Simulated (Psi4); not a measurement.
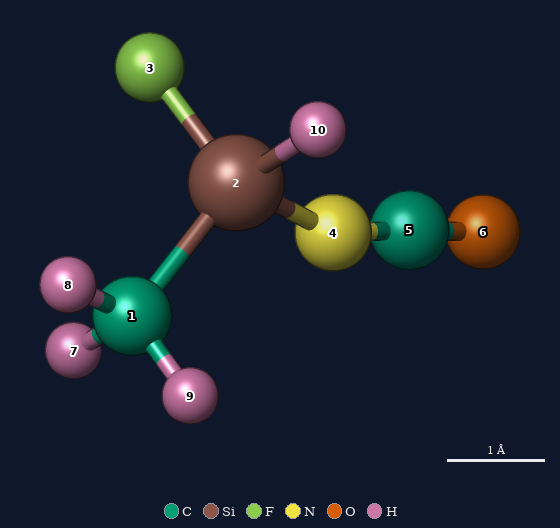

*The input geometry (ball-and-stick view, seen at a tilt; atoms are numbered from 1 in the order of the input).*

Bond lengths as drawn: C–H 1.09 Å, C–N 1.19 Å, C–O 1.16 Å, C–Si 1.84 Å, F–Si 1.60 Å, H–Si 1.48 Å and N–Si 1.70 Å.

## Single-point calculation of C2H4FNOSi

System: C2H4FNOSi, SMILES C[SiH](F)N=C=O.
Method: MP2/def2-SVP, RHF (Psi4 1.11).

The geometry comes from this level: PBE0-D4/def2-TZVP.

Input (run.py):
```python
import psi4

psi4.set_memory(1600000000)
psi4.set_num_threads(1)
psi4.core.set_output_file('run.log', False)

mol = psi4.geometry("""
C     -1.318900    -0.731800     0.573000
Si     0.243800    -0.552500    -0.384700
F      1.343500    -1.551500     0.196800
N      0.842100     1.034600    -0.218600
C      1.568200     1.980200    -0.298100
O      2.243900     2.924800    -0.355000
H     -1.152000    -0.507500     1.629000
H     -1.705900    -1.750300     0.493100
H     -2.079000    -0.045100     0.192700
H      0.097700    -0.852100    -1.825100
symmetry c1
""")

options = {'basis': 'def2-SVP', 'reference': 'rhf', 'scf_type': 'df', 'num_frozen_docc': 10, 'guess': 'sadno'}
psi4.set_options(options)

e, wfn = psi4.energy("mp2", molecule=mol, return_wfn=True)
print(f'total energy {e:.8f} hartree = {e * 27.211386:.5f} eV')
```

Machine: 1 thread of Intel Xeon (Granite Rapids), 176 GiB of memory available, shared host.

Run as:
```bash
python run.py
```

Log:
```
=> Loading Basis Set <=

    Name: DEF2-SVP
    Role: ORBITAL
    Keyword: BASIS

         ---------------------------------------------------------
                                   SCF
                              RHF Reference
                        1 Threads,   1525 MiB Core
         ---------------------------------------------------------

  ==> Geometry <==

    Molecular point group: c1
    Full point group: C1

    Geometry (in Angstrom), charge = 0, multiplicity = 1:

       Center              X                  Y                   Z               Mass
    ------------   -----------------  -----------------  -----------------  -----------------
         C           -2.063082885758    -0.999762920732     0.687002344098    12.000000000000
         SI          -0.500382885758    -0.820462920732    -0.270697655902    27.976926534650
         F            0.599317114242    -1.819462920732     0.310802344098    18.998403162730
         N            0.097917114242     0.766637079268    -0.104597655902    14.003074004430
         C            0.824017114242     1.712237079268    -0.184097655902    12.000000000000
         O            1.499717114242     2.656837079268    -0.240997655902    15.994914619570
         H           -1.896182885758    -0.775462920732     1.743002344098     1.007825032230
         H           -2.450082885758    -2.018262920732     0.607102344098     1.007825032230
         H           -2.823182885758    -0.313062920732     0.306702344098     1.007825032230
         H           -0.646482885758    -1.120062920732    -1.711097655902     1.007825032230

  Running in c1 symmetry.

  Rotational constants: A =      0.20679  B =      0.05075  C =      0.04343 [cm^-1]
  Rotational constants: A =   6199.52845  B =   1521.32489  C =   1302.12835 [MHz]
  Nuclear repulsion =  278.557846040718971

  Charge       = 0
  Multiplicity = 1
  Electrons    = 54
  Nalpha       = 27
  Nbeta        = 27

  ==> Algorithm <==

  SCF Algorithm Type is DF.
  DIIS enabled.
  MOM disabled.
  Fractional occupation disabled.
  Guess Type is SADNO.
  Energy threshold   = 1.00e-08
  Density threshold  = 1.00e-08
  Integral threshold = 1.00e-12

  ==> Primary Basis <==

  Basis Set: DEF2-SVP
    Blend: DEF2-SVP
    Number of shells: 50
    Number of basis functions: 108
    Number of Cartesian functions: 114
    Spherical Harmonics?: true
    Max angular momentum: 2

   => Loading Basis Set <=

    Name: (DEF2-SVP AUX)
    Role: JKFIT
    Keyword: DF_BASIS_SCF

  ==> Integral Setup <==

  DFHelper Memory: AOs need 0.051 GiB; user supplied 1.118 GiB.
  SCF_SUBTYPE=INCORE selected. In-core MEM_DF algorithm will be used.
  Using in-core AOs.

  ==> MemDFJK: Density-Fitted J/K Matrices <==

    J tasked:                   Yes
    K tasked:                   Yes
    wK tasked:                   No
    Memory [MiB]:              1144
    Algorithm:                 Core
    Schwarz Cutoff:           1E-12
    Mask sparsity (%):       7.9390
    Fitting Condition:        1E-10

   => Auxiliary Basis Set <=

  Basis Set: (DEF2-SVP AUX)
    Blend: DEF2-UNIVERSAL-JKFIT
    Number of shells: 187
    Number of basis functions: 581
    Number of Cartesian functions: 692
    Spherical Harmonics?: true
    Max angular momentum: 4

  Minimum eigenvalue in the overlap matrix is 3.0506942522E-03.
  Reciprocal condition number of the overlap matrix is 5.7661109956E-04.
    Using symmetric orthogonalization.

  ==> Pre-Iterations <==

   -------------------------------------------------------
    Irrep   Nso     Nmo     Nalpha   Nbeta   Ndocc  Nsocc
   -------------------------------------------------------
     A        108     108      27      27      27       0
   -------------------------------------------------------
    Total     108     108      27      27      27       0
   -------------------------------------------------------

  ==> Iterations <==

                           Total Energy        Delta E     RMS |[F,P]|

   @DF-RHF iter   1:  -593.92502076417497   -5.93925e+02   1.91348e-02 ADIIS/DIIS
   @DF-RHF iter   2:  -595.30158143057133   -1.37656e+00   6.86122e-03 ADIIS/DIIS
   @DF-RHF iter   3:  -595.49010519226363   -1.88524e-01   3.55660e-03 ADIIS/DIIS
   @DF-RHF iter   4:  -595.54624730519890   -5.61421e-02   6.92331e-04 ADIIS/DIIS
   @DF-RHF iter   5:  -595.54908764185825   -2.84034e-03   1.89898e-04 ADIIS/DIIS
   @DF-RHF iter   6:  -595.54939259706828   -3.04955e-04   6.15460e-05 DIIS
   @DF-RHF iter   7:  -595.54941928496658   -2.66879e-05   1.56310e-05 DIIS
   @DF-RHF iter   8:  -595.54942194654120   -2.66157e-06   4.81133e-06 DIIS
   @DF-RHF iter   9:  -595.54942216808058   -2.21539e-07   1.38937e-06 DIIS
   @DF-RHF iter  10:  -595.54942219889995   -3.08194e-08   6.72092e-07 DIIS
   @DF-RHF iter  11:  -595.54942220801115   -9.11120e-09   2.84736e-07 DIIS
   @DF-RHF iter  12:  -595.54942221020042   -2.18927e-09   1.09862e-07 DIIS
   @DF-RHF iter  13:  -595.54942221051920   -3.18778e-10   4.11758e-08 DIIS
   @DF-RHF iter  14:  -595.54942221055580   -3.66072e-11   8.24276e-09 DIIS
  Energy and wave function converged.

  ==> Post-Iterations <==

    Orbital Energies [Eh]
    ---------------------

    Doubly Occupied:

       1A    -68.834714     2A    -26.281742     3A    -20.612627
       4A    -15.584408     5A    -11.423959     6A    -11.231619
       7A     -6.195999     8A     -4.308700     9A     -4.307208
      10A     -4.305828    11A     -1.566352    12A     -1.458894
      13A     -1.250742    14A     -0.966776    15A     -0.835380
      16A     -0.736880    17A     -0.718486    18A     -0.680002
      19A     -0.673496    20A     -0.658530    21A     -0.652648
      22A     -0.590856    23A     -0.575382    24A     -0.555440
      25A     -0.502867    26A     -0.465357    27A     -0.444065

    Virtual:

      28A      0.160048    29A      0.164472    30A      0.196964
      31A      0.199453    32A      0.238556    33A      0.241908
      34A      0.248131    35A      0.277667    36A      0.307238
      37A      0.336994    38A      0.349161    39A      0.499580
      40A      0.516098    41A      0.570685    42A      0.586400
      43A      0.626162    44A      0.641480    45A      0.647449
      46A      0.692935    47A      0.716253    48A      0.720181
      49A      0.798790    50A      0.810214    51A      0.826702
      52A      0.866153    53A      0.897403    54A      0.901483
      55A      0.989919    56A      1.038814    57A      1.096987
      58A      1.128448    59A      1.152335    60A      1.161147
      61A      1.177659    62A      1.258279    63A      1.377118
      64A      1.378709    65A      1.447508    66A      1.474930
      67A      1.484467    68A      1.550534    69A      1.586405
      70A      1.605571    71A      1.659598    72A      1.785788
      73A      1.793059    74A      1.797902    75A      1.828353
      76A      1.846658    77A      1.867040    78A      1.904485
      79A      1.978390    80A      2.025432    81A      2.036588
      82A      2.082327    83A      2.131981    84A      2.252596
      85A      2.262349    86A      2.382257    87A      2.519440
      88A      2.543021    89A      2.577477    90A      2.742528
      91A      2.753577    92A      2.899287    93A      2.958045
      94A      3.006645    95A      3.008079    96A      3.026616
      97A      3.133661    98A      3.256899    99A      3.265161
     100A      3.457370   101A      3.461565   102A      3.557861
     103A      3.561741   104A      3.757293   105A      3.818255
     106A      3.854074   107A      3.967473   108A      4.238068

    Final Occupation by Irrep:
              A
    DOCC [    27 ]
    NA   [    27 ]
    NB   [    27 ]

  @DF-RHF Final Energy:  -595.54942221055580

   => Energetics <=

    Nuclear Repulsion Energy =            278.5578460407189709
    One-Electron Energy =               -1375.3766245807214545
    Two-Electron Energy =                 501.2693563294467367
    Total Energy =                       -595.5494222105558038

Computation Completed

Properties will be evaluated at   0.000000,   0.000000,   0.000000 [a0]

Properties computed using the SCF density matrix

 Multipole Moments:

 ------------------------------------------------------------------------------------
     Multipole            Electronic (a.u.)      Nuclear  (a.u.)        Total (a.u.)
 ------------------------------------------------------------------------------------

 L = 1.  Multiply by 2.5417464519 to convert [e a0] to [Debye]
 Dipole X            :          6.9140344           -7.8965529           -0.9825185
 Dipole Y            :          1.8763678           -2.2534941           -0.3771263
 Dipole Z            :         -0.6689562            0.5866212           -0.0823350
 Magnitude           :                                                    1.0556258

 ------------------------------------------------------------------------------------

	total time  =          1 seconds =       0.02 minutes

  //>>>>>>>>>>>>>>>>>>>>>>>>>>>>>>>>>>>//
  //               DFMP2               //
  //<<<<<<<<<<<<<<<<<<<<<<<<<<<<<<<<<<<//

   => Loading Basis Set <=

    Name: (DEF2-SVP AUX)
    Role: RIFIT
    Keyword: DF_BASIS_MP2

	 --------------------------------------------------------
	                          DF-MP2
	      2nd-Order Density-Fitted Moller-Plesset Theory
	              RMP2 Wavefunction,   1 Threads

	 --------------------------------------------------------

   => Auxiliary Basis Set <=

  Basis Set: (DEF2-SVP AUX)
    Blend: DEF2-SVP-RI
    Number of shells: 124
    Number of basis functions: 358
    Number of Cartesian functions: 408
    Spherical Harmonics?: true
    Max angular momentum: 3

	 --------------------------------------------------------
	                 NBF =   108, NAUX =   358
	 --------------------------------------------------------
	   CLASS    FOCC     OCC    AOCC    AVIR     VIR    FVIR
	   PAIRS      10      27      17      81      81       0
	 --------------------------------------------------------

	-----------------------------------------------------------
	 ==================> DF-MP2 Energies <====================
	-----------------------------------------------------------
	 Reference Energy          =    -595.5494222105558038 [Eh]
	 Singles Energy            =      -0.0000000000000000 [Eh]
	 Same-Spin Energy          =      -0.2293695058090987 [Eh]
	 Opposite-Spin Energy      =      -0.6458647060167331 [Eh]
	 Correlation Energy        =      -0.8752342118258318 [Eh]
	 Total Energy              =    -596.4246564223816449 [Eh]
	-----------------------------------------------------------
	 ================> DF-SCS-MP2 Energies <==================
	-----------------------------------------------------------
	 SCS Same-Spin Scale       =       0.3333333333333333 [-]
	 SCS Opposite-Spin Scale   =       1.2000000000000000 [-]
	 SCS Same-Spin Energy      =      -0.0764565019363662 [Eh]
	 SCS Opposite-Spin Energy  =      -0.7750376472200796 [Eh]
	 SCS Correlation Energy    =      -0.8514941491564458 [Eh]
	 SCS Total Energy          =    -596.4009163597122551 [Eh]
	-----------------------------------------------------------

	total time  =          0 seconds =       0.00 minutes
```

Standard output:
```
total energy -596.42465642 hartree = -16229.54155 eV
```

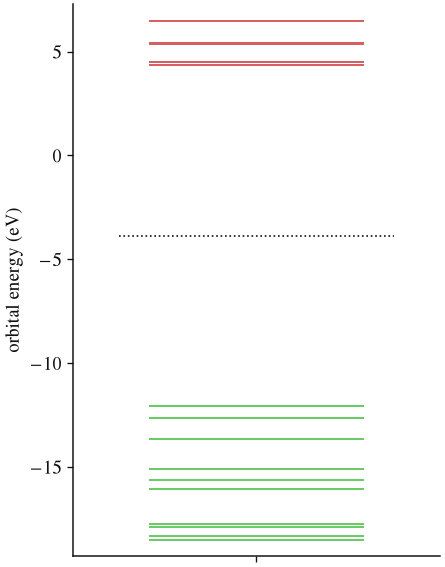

*Orbital energies near the frontier (SCF reference); the dotted line parts filled from empty levels, and levels within 0.02 eV of each other stand side by side.*

Highest filled −12.08 eV, lowest empty 4.36 eV, 16.44 eV apart.

Key numbers:

```json
{"quantity": "outcome", "value": "converged"}
{"quantity": "total energy", "value": "−596.424656 hartree"}
{"quantity": "SCF energy", "value": "−595.549422 hartree"}
{"quantity": "MP2 energy", "value": "−596.424656 hartree"}
{"quantity": "correlation energy", "value": "−0.875234 hartree"}
{"quantity": "basis functions", "value": "108"}
{"quantity": "HOMO of the SCF reference", "value": "−12.08 eV"}
{"quantity": "LUMO of the SCF reference", "value": "4.36 eV"}
{"quantity": "wall time", "value": "2.2 s"}
{"quantity": "peak memory", "value": "0.24 GiB"}
```
